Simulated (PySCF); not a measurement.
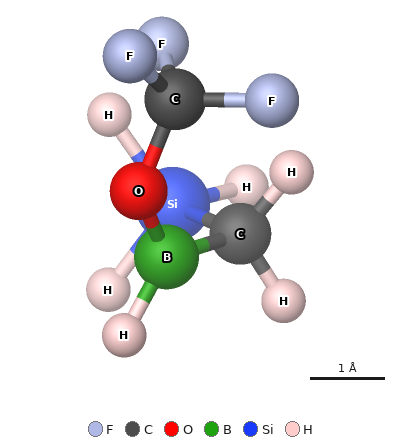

Figure 1. The input geometry (ball-and-stick view, seen at an oblique angle).

## NMR shielding calculation, with input and output: C2H6BF3OSi

- system: C2H6BF3OSi, SMILES FC(F)(F)OBC[SiH3]
- method: GIAO PBE0/pcSseg-1 NMR shielding, non-relativistic, IEF-PCM cyclohexane (PySCF 2.14.0)

The geometry comes from this level: PBE0-D3(BJ)/def2-SVP. It belongs to a series of runs on one base structure; here: solvent cyclohexane. Figures and captions count atoms from 1; the log counts them from 0 in places.

**What the program printed**
```
coarse grid: 12952 points
cycle   1  E = -768.0596738173  dE =  1.110e+00  |g| = 1.046e+00  |ddm| = 3.184e+00
cycle   2  E = -767.9161878366  dE =  1.435e-01  |g| = 1.456e+00  |ddm| = 1.140e+00
cycle   3  E = -768.2464572009  dE = -3.303e-01  |g| = 4.801e-02  |ddm| = 6.591e-01
cycle   4  E = -768.2466529179  dE = -1.957e-04  |g| = 3.634e-02  |ddm| = 5.364e-02
cycle   5  E = -768.2469506473  dE = -2.977e-04  |g| = 6.024e-03  |ddm| = 2.827e-02
cycle   6  E = -768.2469573582  dE = -6.711e-06  |g| = 2.353e-03  |ddm| = 5.191e-03
final grid: 123808 points
cycle   7  E = -768.3196807222  dE = -3.599e-05  |g| = 1.005e-02  |ddm| = 2.001e-02
cycle   8  E = -768.3196599632  dE =  2.076e-05  |g| = 1.477e-02  |ddm| = 1.326e-02
cycle   9  E = -768.3196988920  dE = -3.893e-05  |g| = 8.362e-04  |ddm| = 7.983e-03
cycle  10  E = -768.3196990090  dE = -1.170e-07  |g| = 2.855e-04  |ddm| = 6.630e-04
cycle  11  E = -768.3196990216  dE = -1.259e-08  |g| = 5.777e-05  |ddm| = 1.670e-04
cycle  12  E = -768.3196990221  dE = -5.102e-10  |g| = 1.311e-05  |ddm| = 4.805e-05
```

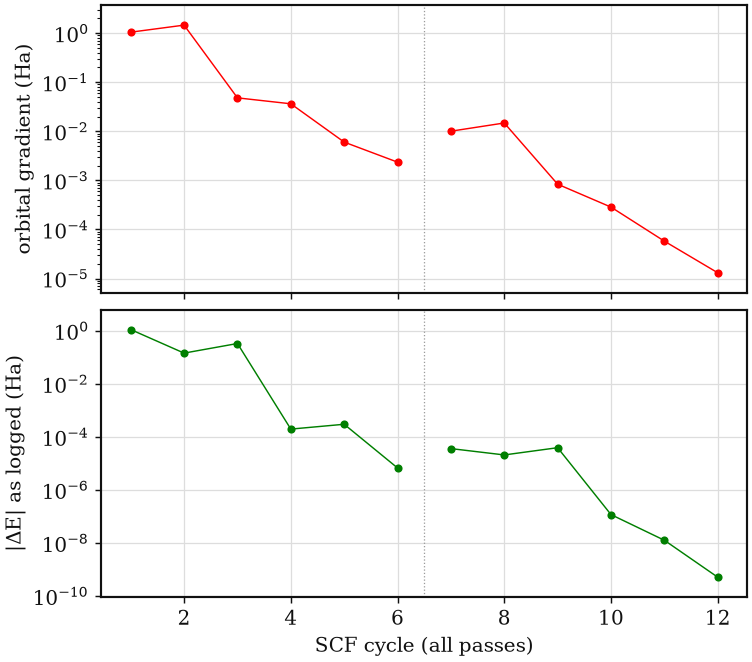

Figure 2. Convergence of the self-consistent field: orbital gradient and size of the energy change against the SCF cycle. The dotted line marks the change from a coarse to the final integration grid. The first 6 cycles use a coarse grid, the final grid takes over at cycle 7, and the field converges after 12 cycles in all.

```
converged SCF energy = -768.3196990221

GIAO shielding tensors (ppm)
atom      isotropic    diamagn.    paramagn.     s11        s22        s33       span
  0 F      238.305     473.304    -234.998    181.543    186.794    346.580    165.037
  1 C       57.015     240.531    -183.515     51.175     55.490     64.380     13.205
  2 F      249.249     465.018    -215.769    191.975    205.031    350.742    158.767
  3 F      237.944     475.291    -237.346    180.415    193.383    340.035    159.620
  4 O       96.774     394.700    -297.926      6.388     69.835    214.100    207.712
  5 B       48.301     196.615    -148.314    -20.553     65.177    100.280    120.833
  6 C      176.976     261.430     -84.454    151.015    181.511    198.401     47.387
  7 Si     423.892     879.573    -455.681    392.847    415.858    462.971     70.125
  8 H       25.968      30.971      -5.004     24.154     24.713     29.036      4.882
  9 H       30.142      32.634      -2.492     25.903     27.650     36.873     10.970
 10 H       30.086      33.352      -3.266     25.410     29.861     34.987      9.578
 11 H       27.193      28.730      -1.537     24.054     25.149     32.376      8.322
 12 H       27.150      28.001      -0.852     24.110     24.766     32.573      8.463
 13 H       27.395      28.814      -1.418     23.174     27.347     31.664      8.490
```

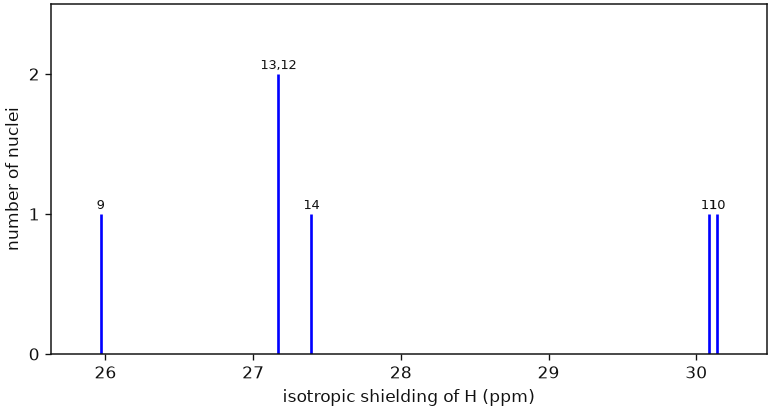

Figure 3. Isotropic shieldings of the hydrogen nuclei in this fixed geometry, labelled by atom number; shielding grows to the right, so chemical shift grows to the left. The least shielded is H9 (26.0 ppm), the most shielded H10 (30.1 ppm).

This output came from the following input.

**Input**
```
{"job": {"kind": "nmr", "xc": "PBE0", "basis": "pcSseg-1", "solvent": "cyclohexane", "pop": false}, "charge": 0, "multiplicity": 1}
F      2.675122     0.908429     1.420803
C      2.301353    -0.369801     1.472331
F      3.370753    -1.101261     1.721878
F      1.456189    -0.502062     2.494768
O      1.753709    -0.776248     0.312998
B      0.597324    -0.264310    -0.244782
C     -0.303411     0.809290     0.411957
Si    -1.822142     0.013842     1.224624
H      0.323125    -0.779068    -1.301575
H     -0.722579     1.462180    -0.372273
H      0.192141     1.431471     1.172307
H     -2.607599    -0.747612     0.207250
H     -2.687982     1.087991     1.797084
H     -1.416530    -0.918802     2.316004
```

The first line tells a small driver script what to run in PySCF; the rest is the geometry in Å.

Launched with:
```bash
OMP_NUM_THREADS=1 python <driver script> task.json out
```

**Results in brief**

- outcome: converged
- total energy: −768.319699 hartree
- HOMO: −9.12 eV
- LUMO: −0.87 eV
- dipole moment: 1.80 D
- isotropic shielding, F: 237.9 to 249.2 ppm
- isotropic shielding, C: 57.0 to 177.0 ppm
- isotropic shielding, O: 96.8 ppm
- isotropic shielding, B: 48.3 ppm
- isotropic shielding, Si: 423.9 ppm
- hardware: 1 CPU thread, shared host
- wall time: 22 s
- peak memory: 0.94 GiB

Hardware: one thread of Arm Neoverse V2. The machine was shared with other jobs.
